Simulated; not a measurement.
# Scatterers in a linear Rh chain, part 5 of 7

Which defect blocks the current most, and in which spin?

DFT PBE, plane waves, PAW; relaxation of a chain's period (the session's first sound run).

So far, conductance of the junction (G₀): step 5 (transmission between the leads, 14 atoms, defect SS set …) 2.35. Also absolute moment (μB): step 2 (the relaxed wire) 0.362; step 3 (channels of the lead, other starting moments, k-mesh 1×1×36) 0.197.

### 7. Relaxing the junction, 12 atoms, defect one Rh replaced by Ba

This step: DFT PBE, plane waves, PAW; relaxation of a junction in a chain, ends held.

System of this step: linear Rh chain, one Rh replaced by Ba. The cell holds 12 atoms: 11 Rh and 1 Ba. Its edges and angles: a = 7.500 Å, b = 7.500 Å, c = 28.243 Å, α = 90.0°, β = 90.0°, γ = 90.0°. Regions: held atoms, 7 atoms (7 Rh); free atoms, 5 atoms (4 Rh and 1 Ba). Vacuum lies along a and b. The structure's axis is c.

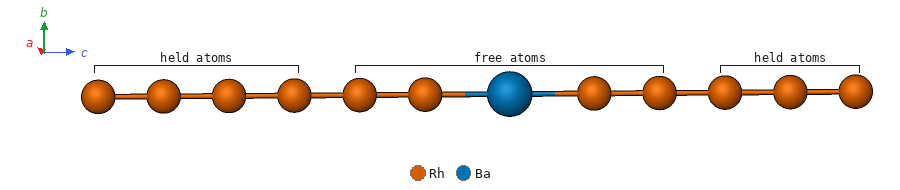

The cell of this step (rhodium orange, barium blue).

5 atoms at the defect are free to relax, while 7 stay where the perfect chain has them, so that the ends still repeat as a lead.

The input, input.yaml:

```yaml
crystal:
  lattice:
    - [7.5, 0.0, 0.0]
    - [0.0, 7.5, 0.0]
    - [0.0, 0.0, 28.2434921833]
  atoms:
    - { symbol: Rh, position: [0.5, 0.5, 0.0], spin: 0.36 }
    - { symbol: Rh, position: [0.5, 0.5, 0.079456334], spin: 0.36 }
    - { symbol: Rh, position: [0.5, 0.5, 0.158912668], spin: 0.36 }
    - { symbol: Rh, position: [0.5, 0.5, 0.238369002], spin: 0.36 }
    - { symbol: Rh, position: [0.5, 0.5, 0.317825336], spin: 0.36 }
    - { symbol: Rh, position: [0.5, 0.5, 0.39728167], spin: 0.36 }
    - { symbol: Ba, position: [0.5, 0.5, 0.5] }
    - { symbol: Rh, position: [0.5, 0.5, 0.60271833], spin: 0.36 }
    - { symbol: Rh, position: [0.5, 0.5, 0.682174664], spin: 0.36 }
    - { symbol: Rh, position: [0.5, 0.5, 0.761630998], spin: 0.36 }
    - { symbol: Rh, position: [0.5, 0.5, 0.841087332], spin: 0.36 }
    - { symbol: Rh, position: [0.5, 0.5, 0.920543666], spin: 0.36 }
magnetization:
  spin_polarized: true
kpoints:
  mp_grid: { grid: [1, 1, 3] }
scf:
  occupations: { method: fermi_dirac, width: 0.05 }
hamiltonian:
  xc: pbe
relax:
  constraints: [{ sites: [0, 1, 2, 3, 9, 10, 11] }]
  f_tol: 0.03
  max_steps: 40
```

Command:

```bash
> dft run input.yaml --threads 4 --pin off --max-ram 8192MiB --backend cpu --events-out ev --progress --plain --runs-dir out
```

Numbers of over 12 decimals in the logs are rounded to 6 here.

The log of the run:

```text
[...]
Crystal: 12 atoms, lattice volume = 1588.696 Å³
Basis set: ecut = 420 eV, 31079 PW (Γ), exchange–correlation on 108×108×384 points (8 copies of the dense FFT grid, shifted against one another)
Bands: 121, of which v1, the nominal top of the filled ones, is band 99 counted from 1 (98 counted from 0)
Symmetry: 16 space group operations
[...]
k-points: 2 of 3
[...]
Starting moments: Σ|m| = 3.96 μB on 11 of 12 sites
[...]
SCF iter   1: F=—  HF=-76345.659359 eV  |F-HF|=—  |Δ(HF+E_count)|=         —  Δρ=1.71e-2 (↑1.71e-2 ↓1.13e-2)  dr2=6.63e0  dr2_m=2.65e-1  M=4.598 μB ∫|m|=4.651 μB  β_m=0.30  ethr=3.10e-3  ⟨swp⟩=7.5  Hψ=2010  notcnv=0  defer=2
[...]
SCF iter  28: F=-76346.072700 eV  HF=-76346.072705 eV  |F-HF|=4.78e-6  |Δ(HF+E_count)|=   1.80e-6  Δρ=9.38e-6 (↑2.51e-6 ↓9.38e-6)  dr2=5.28e-6  dr2_m=3.57e-7  M=4.704 μB ∫|m|=5.034 μB  ethr=1.35e-9  ⟨swp⟩=4.2  Hψ=1324  notcnv=0
SCF 1 converged in 28 iterations: F = -76346.072700 eV  dr2 = 5.28e-6
[...]
relax step   1: F+E_penalty+E_count = -76346.07270011 eV  Δ(F+E_penalty+E_count) = +0.000e0 eV  max|allowed force component| = 1.193e0 eV/Å  Δτ_max = 0.0000 Å  (28 SCF iters, dr2 threshold 2.25e-5 eV, accepted)
[...]
SCF iter  14: F=-76346.183133 eV  HF=-76346.183138 eV  |F-HF|=4.37e-6  |Δ(HF+E_count)|=   2.38e-5  Δρ=2.42e-5 (↑2.79e-6 ↓2.42e-5)  dr2=7.36e-6  dr2_m=2.26e-6  M=4.802 μB ∫|m|=5.202 μB  ethr=1.24e-8  ⟨swp⟩=2.2  Hψ=1557  notcnv=0
SCF 2 converged in 14 iterations: F = -76346.183133 eV  dr2 = 7.36e-6
relax step   2: F+E_penalty+E_count = -76346.18313333 eV  Δ(F+E_penalty+E_count) = -1.104e-1 eV  max|allowed force component| = 6.356e-1 eV/Å  Δτ_max = 0.0577 Å  (14 SCF iters, dr2 threshold 8.90e-5 eV, accepted)
[...]
SCF iter   1: F=—  HF=-76346.318690 eV  |F-HF|=—  |Δ(HF+E_count)|=         —  Δρ=2.86e-3 (↑2.86e-3 ↓2.84e-3)  dr2=1.19e0  dr2_m=1.28e-2  M=4.791 μB ∫|m|=5.172 μB  β_m=0.30  ethr=4.98e-4  ⟨swp⟩=1.5  Hψ=1597  notcnv=0  defer=16
eigensolver tolerance schedule calibrated: the retry pair's looser diagonalisation under-reported the residual by θ = 0.17 (0.22/decade); ethr = c·dr2/N_el runs at the constant in force after the calibration composes with the one it found (an armed cap, an earlier calibration), c = 2.1e-2
[...]
SCF iter   2: F=—  HF=-76346.263258 eV  |F-HF|=—  |Δ(HF+E_count)|=   5.54e-2  Δρ=1.73e-3 (↑1.73e-3 ↓1.66e-3)  dr2=3.93e-1  dr2_m=5.46e-3  M=4.833 μB ∫|m|=5.230 μB  β_m=0.44  ethr=1.26e-4  ⟨swp⟩=2.2  Hψ=555  notcnv=0  defer=16
[...]
SCF iter  13: F=-76346.251592 eV  HF=-76346.251594 eV  |F-HF|=1.65e-6  |Δ(HF+E_count)|=   6.04e-7  Δρ=6.04e-6 (↑1.34e-6 ↓6.04e-6)  dr2=1.84e-6  dr2_m=1.38e-7  M=5.078 μB ∫|m|=5.590 μB  ethr=2.68e-9  ⟨swp⟩=3.5  Hψ=1370  notcnv=0
SCF 3 converged in 13 iterations: F = -76346.251592 eV  dr2 = 1.84e-6
relax step   3: F+E_penalty+E_count = -76346.25159237 eV  Δ(F+E_penalty+E_count) = -6.846e-2 eV  max|allowed force component| = 1.934e-1 eV/Å  Δτ_max = 0.1038 Å  (13 SCF iters, dr2 threshold 2.52e-5 eV, accepted)
[...]
relax step   4: F+E_penalty+E_count = -76346.26062265 eV  Δ(F+E_penalty+E_count) = -9.030e-3 eV  max|allowed force component| = 3.001e-2 eV/Å  Δτ_max = 0.0425 Å  (11 SCF iters, dr2 threshold 3.46e-6 eV, accepted)
SCF iter   1: F=—  HF=-76346.262351 eV  |F-HF|=—  |Δ(HF+E_count)|=         —  Δρ=2.11e-4 (↑2.11e-4 ↓1.73e-4)  dr2=4.56e-3  dr2_m=1.70e-4  M=5.234 μB ∫|m|=5.784 μB  β_m=0.65  ethr=3.71e-5  ⟨swp⟩=4.5  Hψ=961  notcnv=0  defer=16
[...]
SCF iter  13: F=-76346.260888 eV  HF=-76346.260888 eV  |F-HF|=1.36e-8  |Δ(HF+E_count)|=  8.00e-10  Δρ=5.72e-7 (↑1.05e-7 ↓5.72e-7)  dr2=1.50e-8  dr2_m=1.38e-9  M=5.263 μB ∫|m|=5.822 μB  ethr=1.10e-11  ⟨swp⟩=2.5  Hψ=1270  notcnv=0
SCF 5 converged in 13 iterations: F = -76346.260888 eV  dr2 = 1.50e-8
relax step   5: F+E_penalty+E_count = -76346.26088823 eV  Δ(F+E_penalty+E_count) = -2.656e-4 eV  max|allowed force component| = 2.274e-3 eV/Å  Δτ_max = 0.0088 Å  (13 SCF iters, accepted)
SCF converged after 13 iterations
Magnetization: 5.2628 μB (101.1314 up, 95.8686 down)
Absolute magnetization: 5.7803 μB (∫|ρ↑−ρ↓|, with the PAW one-centre terms)
[...]
Per-site moments (μB) at R_I (Å): [(0.522569, 0.925701), (0.218661, 0.925701), (-0.031832, 0.925701), (0.229257, 0.925701), (0.680659, 0.934364), (0.612030, 1.004829), (0.011339, 1.108924), (0.612030, 1.004829), (0.680659, 0.934364), (0.229257, 0.925701), (-0.031832, 0.925701), (0.218661, 0.925701)]
Free energy (F): -76346.260888 eV
[...]
Internal energy: -76345.980016 eV  (E = F + TS)
E sigma→0 (E₀):  -76346.120452 eV
Entropy (-TS):   -0.280872 eV (-23.406 meV/atom)
Fermi energy:    -1.978636 eV
[...]
--- Forces (eV/Å), atoms counted from 1 ---
  atom   1  Rh     0.00000000     0.00000000     0.00000000
  atom   2  Rh     0.00000000     0.00000000    -0.01545662
  atom   3  Rh     0.00000000     0.00000000     0.44144077
  atom   4  Rh     0.00000000     0.00000000     0.46498119
  atom   5  Rh    -0.00000000     0.00000000     0.00073864
  atom   6  Rh     0.00000000     0.00000000     0.00227393
  atom   7  Ba     0.00000000     0.00000000     0.00000000
  atom   8  Rh     0.00000000     0.00000000    -0.00227393
  atom   9  Rh    -0.00000000     0.00000000    -0.00073864
  atom  10  Rh     0.00000000     0.00000000    -0.46498119
  atom  11  Rh     0.00000000     0.00000000    -0.44144077
  atom  12  Rh     0.00000000     0.00000000     0.01545662
  max |Σ_I F_I| component: 6.77e-17 eV/Å
--- Relaxed structure (5 steps of the walk, 5 accepted, 0 SCFs on fresh bases) ---
  F+E_penalty+E_count = -76346.26088823 eV   max|allowed force component| = 2.274e-3 eV/Å
  atoms:
    - { symbol: Rh, position: [0.5, 0.5, 0.0] }
    - { symbol: Rh, position: [0.5, 0.5, 0.079456334] }
    - { symbol: Rh, position: [0.5, 0.5, 0.158912668] }
    - { symbol: Rh, position: [0.5, 0.5, 0.238369] }
    - { symbol: Rh, position: [0.5, 0.5, 0.318569] }
    - { symbol: Rh, position: [0.5, 0.5, 0.404817] }
    - { symbol: Ba, position: [0.5, 0.5, 0.5] }
    - { symbol: Rh, position: [0.5, 0.5, 0.595183] }
    - { symbol: Rh, position: [0.5, 0.5, 0.681431] }
    - { symbol: Rh, position: [0.5, 0.5, 0.761630998] }
    - { symbol: Rh, position: [0.5, 0.5, 0.841087332] }
    - { symbol: Rh, position: [0.5, 0.5, 0.920544] }
```

Run time: 2 min. Hardware: 4 threads of Intel Xeon Platinum 8259CL at 2.50GHz (Skylake/Cascade Lake), shared host; peak memory 3.4 GiB; 7.5 min of CPU time.

Step by step:

```csv
step,energy less that of the first step (eV),largest force component (eV/Å)
1,0.0000,1.1932
2,-0.1104,0.6356
3,-0.1789,0.1934
4,-0.1879,0.0300
5,-0.1882,0.0023
```

The run keeps the 16 symmetry operations that it works with, so distortions that break them were not tested.

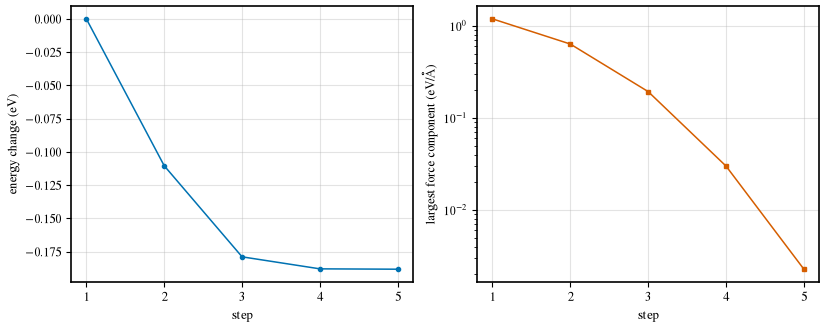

Energy and largest force along the relaxation.

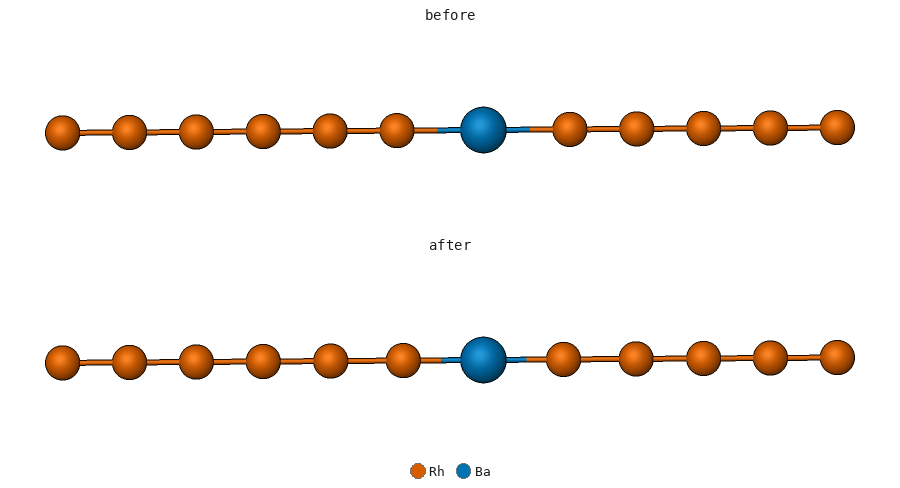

Before and after, at one scale.

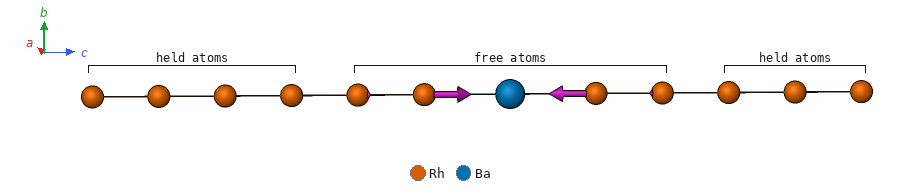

Displacements in the relaxation, exaggerated; the longest in the cell stands for 0.21 Å.

The atoms that moved most (Å):

```csv
atom,dx,dy,dz,length
Rh8,0.000,0.000,-0.213,0.213
Rh6,0.000,0.000,0.213,0.213
Rh5,0.000,0.000,0.021,0.021
Rh9,0.000,0.000,-0.021,0.021
```

This step gave:

- energy at zero smearing: -76346.1205 eV
- total moment: 5.263 μB
- absolute moment: 5.780 μB

Site moment by atom:

```csv
atom,site moment (μB)
Rh1,0.523
Rh2,0.219
Rh3,-0.032
Rh4,0.229
Rh5,0.681
Rh6,0.612
Ba7,0.011
Rh8,0.612
Rh9,0.681
Rh10,0.229
Rh11,-0.032
Rh12,0.219
```

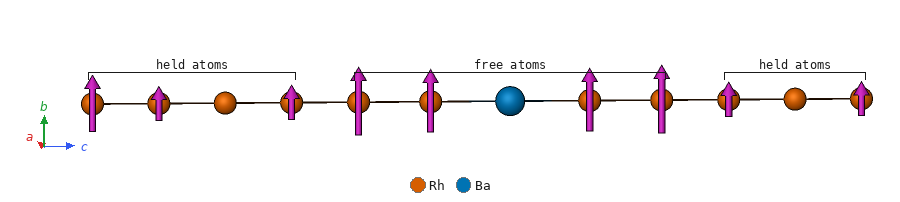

Site moment as arrows, the longest 0.681 μB. Up and down stand for the sign. Arrows give size and sign along the axis of quantisation, drawn up and down the page. Each arrow also spans its atom, so small moments look longer than they are.

The largest force component on a free atom ends at 0.002 eV/Å, under the limit of 0.03. Ba ends nearest to Rh at 2.69 Å and Rh at 2.69 Å.

### 8. The open system, 12 atoms, defect one Rh replaced by Ba

This step: DFT PBE, plane waves, PAW; transmission of a junction in a chain.

The transmission is computed for this geometry in the same way.

The input, input.yaml:

```yaml
crystal:
  lattice:
    - [7.5, 0.0, 0.0]
    - [0.0, 7.5, 0.0]
    - [0.0, 0.0, 28.2434921833]
  atoms:
    - { symbol: Rh, position: [0.5, 0.5, 0.0], spin: 0.36 }
    - { symbol: Rh, position: [0.5, 0.5, 0.079456334], spin: 0.36 }
    - { symbol: Rh, position: [0.5, 0.5, 0.158912668], spin: 0.36 }
    - { symbol: Rh, position: [0.5, 0.5, 0.238369002], spin: 0.36 }
    - { symbol: Rh, position: [0.5, 0.5, 0.3185688796], spin: 0.68 }
    - { symbol: Rh, position: [0.5, 0.5, 0.4048170112], spin: 0.61 }
    - { symbol: Ba, position: [0.5, 0.5, 0.5] }
    - { symbol: Rh, position: [0.5, 0.5, 0.5951829888], spin: 0.61 }
    - { symbol: Rh, position: [0.5, 0.5, 0.6814311204], spin: 0.68 }
    - { symbol: Rh, position: [0.5, 0.5, 0.761630998], spin: 0.36 }
    - { symbol: Rh, position: [0.5, 0.5, 0.841087332], spin: 0.36 }
    - { symbol: Rh, position: [0.5, 0.5, 0.920543666], spin: 0.36 }
magnetization:
  spin_polarized: true
kpoints:
  mp_grid: { grid: [1, 1, 5] }
scf:
  occupations: { method: fermi_dirac, width: 0.05 }
hamiltonian:
  xc: pbe
output:
  transmission:
    e_range: [-2, 2]
    de: 0.035
    kmesh: [1, 1]
    reduced_basis: true
    leads: [[11, 0]]
  dos: { projected: true, e_range: [-4, 3] }
  write_potential: true
  write_density: true
  volumetric_format: npy
```

The log of the run:

```text
[...]
Crystal: 12 atoms, lattice volume = 1588.696 Å³
Basis set: ecut = 420 eV, 31079 PW (Γ)
Bands: 122, of which v1, the nominal top of the filled ones, is band 99 counted from 1 (98 counted from 0)
Symmetry: 16 space group operations
[...]
k-points: 3 of 5
[...]
Starting moments: Σ|m| = 5.1 μB on 11 of 12 sites
[...]
SCF iter   1: F=—  HF=-76346.127801 eV  |F-HF|=—  |Δ(HF+E_count)|=         —  Δρ=1.68e-2 (↑1.68e-2 ↓1.18e-2)  dr2=7.25e0  dr2_m=5.20e-1  M=6.476 μB ∫|m|=6.604 μB  β_m=0.30  ethr=3.10e-3  ⟨swp⟩=7.3  Hψ=3124  notcnv=0  defer=7
[...]
SCF iter  40: F=-76346.260333 eV  HF=-76346.260333 eV  |F-HF|=1.20e-8  |Δ(HF+E_count)|=   1.14e-8  Δρ=8.35e-7 (↑3.36e-7 ↓8.35e-7)  dr2=1.76e-8  dr2_m=2.45e-9  M=5.249 μB ∫|m|=5.819 μB  ethr=5.22e-12  ⟨swp⟩=13.3  Hψ=3266  notcnv=0
SCF 1 converged in 40 iterations: F = -76346.260333 eV  dr2 = 1.76e-8
[...]
transmission: 70 of 420 steps passed
transmission: 105 of 420 steps passed
[...]
transmission: 420 of 420 steps passed
Starting moments: Σ|m| = 22 μB on 11 of 12 sites
SCF iter   1: F=—  HF=-76345.638117 eV  |F-HF|=—  |Δ(HF+E_count)|=         —  Δρ=3.11e-2 (↑3.11e-2 ↓2.98e-2)  dr2=3.34e1  dr2_m=1.00e1  M=11.072 μB ∫|m|=11.235 μB  β_m=0.30  ethr=3.10e-3  ⟨swp⟩=8.2  Hψ=3647  notcnv=0  defer=1
[...]
SCF iter   9: F=—  HF=-76346.148402 eV  |F-HF|=—  |Δ(HF+E_count)|=   6.52e-2  Δρ=4.79e-3 (↑3.94e-3 ↓4.79e-3)  dr2=1.93e-1  dr2_m=2.67e-1  M=6.385 μB ∫|m|=6.663 μB  β_m=0.30  ethr=1.76e-5  ⟨swp⟩=2.0  Hψ=1302  notcnv=0  defer=30
[...]
spin-set hold released at iteration 9 (site moments contracting): the magnetisation degrees of freedom join the quasi-Newton model from the next iteration; the mixer history was flushed
SCF iter  10: F=—  HF=-76346.190645 eV  |F-HF|=—  |Δ(HF+E_count)|=   4.22e-2  Δρ=4.47e-3 (↑3.04e-3 ↓4.47e-3)  dr2=4.54e-1  dr2_m=1.87e-1  M=6.219 μB ∫|m|=6.556 μB  β_m=0.65  ethr=1.76e-5  ⟨swp⟩=2.3  Hψ=834  notcnv=0  defer=25
[...]
SCF iter  37: F=-76346.260333 eV  HF=-76346.260333 eV  |F-HF|=8.59e-9  |Δ(HF+E_count)|=  6.40e-10  Δρ=4.12e-7 (↑1.64e-7 ↓4.12e-7)  dr2=1.06e-8  dr2_m=5.58e-10  M=5.249 μB ∫|m|=5.819 μB  ethr=5.08e-11  ⟨swp⟩=2.0  Hψ=1554  notcnv=0
SCF 2 converged in 37 iterations: F = -76346.260333 eV  dr2 = 1.06e-8
[...]
SCF converged after 40 iterations
Magnetization: 5.2490 μB (101.1245 up, 95.8755 down)
Absolute magnetization: 5.7773 μB (∫|ρ↑−ρ↓|, with the PAW one-centre terms)
[...]
Per-site moments (μB) at R_I (Å): [(0.522002, 0.925701), (0.217384, 0.925701), (-0.034780, 0.925701), (0.231176, 0.925701), (0.684333, 0.934364), (0.610396, 1.004829), (0.011699, 1.108924), (0.610396, 1.004829), (0.684333, 0.934364), (0.231176, 0.925701), (-0.034780, 0.925701), (0.217384, 0.925701)]
Free energy (F): -76346.260333 eV
[...]
Internal energy: -76345.976386 eV  (E = F + TS)
E sigma→0 (E₀):  -76346.118360 eV
Entropy (-TS):   -0.283948 eV (-23.662 meV/atom)
Fermi energy:    -1.977175 eV
[...]
--- Band table (eV; the first three rows and the last of 6) ---
  k-point 0 ↑: bands = [... 95 lower, -2.2928, -2.2775, -2.2690, -2.2334, -2.2076, -2.2002, -1.9814, -1.4990, ... 19 higher]
  k-point 1 ↑: bands = [... 95 lower, -2.2837, -2.2837, -2.2695, -2.2076, -2.2000, -2.1327, -1.9439, -1.5285, ... 19 higher]
  k-point 2 ↑: bands = [... 95 lower, -2.2702, -2.2076, -2.2054, -2.2054, -2.1998, -2.0321, -1.8635, -1.7138, ... 19 higher]
  k-point 2 ↓: bands = [... 95 lower, -1.9685, -1.9379, -1.9092, -1.8108, -1.7824, -1.7824, -1.6106, -1.5232, ... 19 higher]
--- Transmission ---
  basis      : 497 plane waves across, 35 finite elements along
  points     : 1, standing for a mesh of 1 x 1
[...]
filled         : 10.1 meV under the level at which it is neutral
    channels       : 4.000000e0 up, 6.000000e0 down
[...]
junction   : crystal 0 to crystal 0, 0.42 to 26.42 Å
    transmission   : 1.000269e0 up, 1.432880e0 down
[...]
conductance    : 1.7535e14 S/m² at 300 K (1.7913e14 on every other energy)
[...]
resistance     : 4.2319e-3 Ω µm² beyond half of each lead's own
```

Run time: 3.5 min. Hardware: 4 threads; peak memory 3.7 GiB.

This step gave:

| Quantity | Value |
| --- | --- |
| energy at zero smearing | -76346.1184 eV |
| total moment | 5.249 μB |
| absolute moment | 5.777 μB |
| transmission at the energy nearest the Fermi level, spin up | 1.000 |
| transmission at the energy nearest the Fermi level, spin down | 1.433 |
| step of the lead's Hamiltonian | 124.2 meV |
| conductance of the junction | 1.273 G₀ |

The transmission by energy, zero at the Fermi level:

```csv
energy (eV),spin up,spin down
-2.0000,0.711,0.499
-1.7550,1.03,0.715
-1.5100,1.26,1.06
-1.2650,1.29,1.37
-1.0900,1.27,1.44
-0.9850,1.31,1.41
-0.7400,1.41,1.20
-0.4950,1.59,1.12
-0.2500,1.24,1.31
-0.0050,1.00,1.43
0.0650,0.964,2.08
0.2400,0.920,1.46
0.4850,0.917,1.42
0.7650,0.934,1.20
1.0100,0.985,1.00
1.0450,0.996,0.983
1.2550,0.909,0.933
1.5000,0.940,0.929
1.7450,0.983,0.964
1.8850,1.000,0.989
```

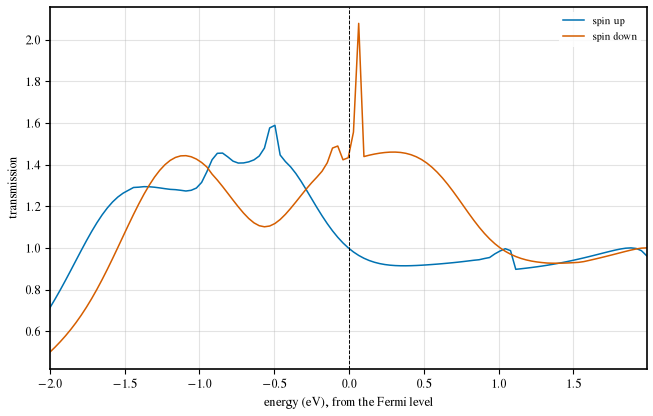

Transmission, plotted against energy.

Table of open channels of the lead by energy, zero at the Fermi level:

```csv
energy (eV),spin up,spin down
-2.000,3,3
-1.790,3,3
-1.615,5,3
-1.405,5,3
-1.195,5,5
-0.985,6,5
-0.810,6,6
-0.600,6,6
-0.390,6,6
-0.215,4,6
-0.005,4,6
0.205,4,4
0.415,4,4
0.590,4,4
0.800,4,4
1.010,3,4
1.185,1,4
1.395,1,3
1.605,1,1
1.815,1,1
```

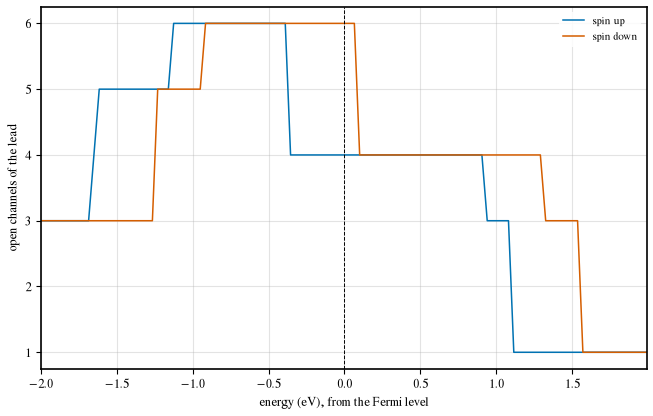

Open channels of the lead, plotted against energy.

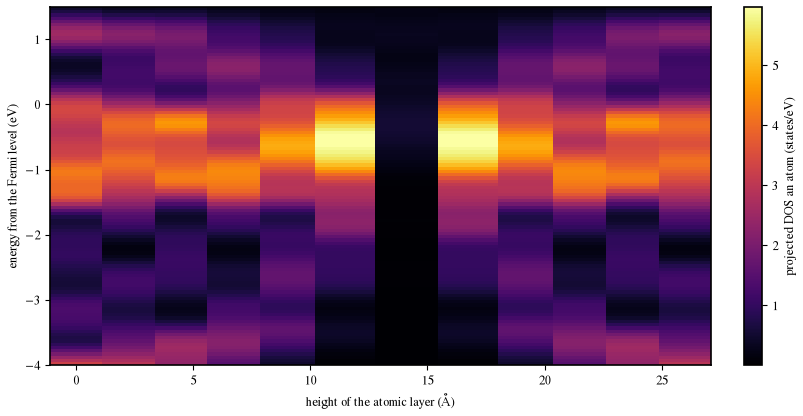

Projected DOS an atom over height of the atomic layer and energy from the Fermi level. Layers: Rh Rh Rh Rh Rh Rh Ba Rh Rh Rh Rh Rh (hydrogen named only where alone); broadened by a Gaussian of 0.15 eV, since few k-points sample the long cell.

The conductance is 1.27 G₀, with 4 spin-up and 6 spin-down channels open in the lead. The lead's Hamiltonian steps by 124.2 meV, which the program calls too much for a lead. The largest term of the program's error estimate is 20 %.

(Part 5 of 7 ends here.)

[Logs are printed without paths, hosts, clocks, repeated set-up lines and the standing remarks that a program may print on its own settings, such as how far it seeks lower states.]

[Hosts, paths, dates, database ids (printed as entryN), source tags and the programs' standing remarks are cut or masked in the printed files.]
